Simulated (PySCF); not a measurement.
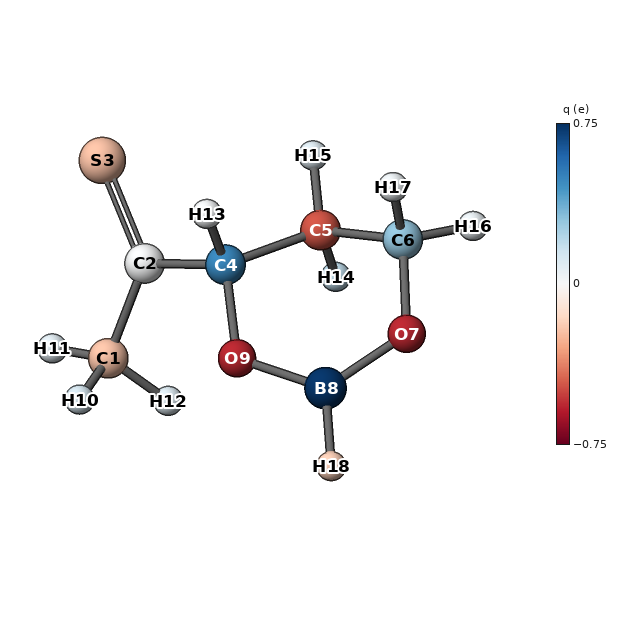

Atoms are coloured by their ESP-fitted charges. Computed geometry: GFN2-xTB optimisation. No frequency run is at hand to confirm it as a minimum. Level of theory: PBE0/pcSseg-1, gas phase (PySCF 2.14.0).

List the ESP-fitted charges.

```tsv
atom	value (e)
C1	−0.21
C2	0.01
S3	−0.22
C4	0.48
C5	−0.46
C6	0.29
O7	−0.56
B8	0.73
O9	−0.56
H10	0.12
H11	0.08
H12	0.10
H13	0.02
H14	0.19
H15	0.09
H16	0.05
H17	0.04
H18	−0.18
```

The geometry is semi-empirical. Around B such bond lengths and angles can be off by a tenth of an ångström or more and by several degrees, and values that hang on the shape move with them.

The PBE0/pcSseg-1 NMR shielding run behind this (18 atoms in its input) took 94 s of wall time on one thread of Arm Neoverse N1, with a peak memory of 0.96 GiB. The host was shared with other jobs, which can slow a run.
